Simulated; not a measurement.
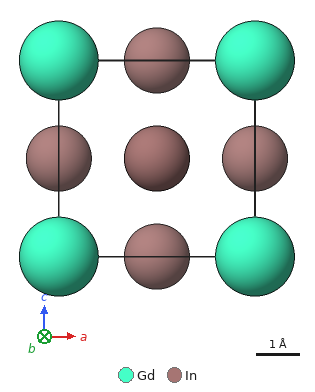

Starting structure of crystalline GdIn₃ (a generated structure, set up in Pm-3m). Style: spheres-only. Shown: the cell of the calculation, along the b axis.

Method: DFT r2SCAN, scalar-relativistic, plane waves, PAW.

Input file:
```yaml
crystal:
  lattice:
    - [4.6062026126, 0.0, 0.0]
    - [0.0, 4.6062026126, 0.0]
    - [0.0, 0.0, 4.6062026126]
  atoms:
    - { symbol: Gd, position: [0.0, 0.0, 0.0], spin: 7.88 }
    - { symbol: In, position: [0.0, 0.5, 0.5] }
    - { symbol: In, position: [0.5, 0.5, 0.0] }
    - { symbol: In, position: [0.5, 0.0, 0.5] }
basis:
  ecutwfc: 500
kpoints:
  mp_grid: { grid: [8, 8, 8] }
hamiltonian:
  xc: r2scan
scf:
  occupations: { method: gaussian, width: 0.05 }
  lower_state_search: "off"
output:
  forces: true
  stress: true
  eigenvalues: true
  populations: true
  hubbard: { sites: [{ species: Gd, l: f }] }
magnetization:
  spin_polarized: true
relax:
  adjacent_minimum: "off"
  f_tol: 0.01
  max_steps: 50
  cell: { stress_tol: 0.1 }
```

Run as
```bash
dft run input.yaml --threads 8 --pin off --max-ram 14336MiB --backend cpu --events-out ev --progress --plain --runs-dir out
```

> Where does the relaxation end?

No atom moves by more than 0.005 Å relative to the cell. The drawn cell changes as follows: a = b = c 4.606 → 4.634 Å (+0.6 %); the volume changes by +1.8 %. Near-neighbour distances that change, for instance: In2–In3 3.257 → 3.276 Å, Gd1–In2 3.257 → 3.276 Å. The space group stays Pm-3m (No. 221). After 2 accepted moves (3 points after the start) the energy has fallen by 1.4 meV per atom. All forces vanish by symmetry, so only the cell relaxes. The pressure goes from 1.07 to −0.02 GPa. At 1 point the geometry stayed and the basis and grid were re-selected for the new cell (energy shift of 0.1 meV per atom at most each time). The run took 26 s on 8 threads of Arm Neoverse V2 (shared host), peak memory 0.97 GiB.

Final geometry:

```
CELL_PARAMETERS angstrom
4.63363 0.00000 0.00000
0.00000 4.63363 0.00000
0.00000 0.00000 4.63363
ATOMIC_POSITIONS crystal
Gd 0.00000 0.00000 0.00000
In 0.00000 0.50000 0.50000
In 0.50000 0.50000 0.00000
In 0.50000 0.00000 0.50000
```
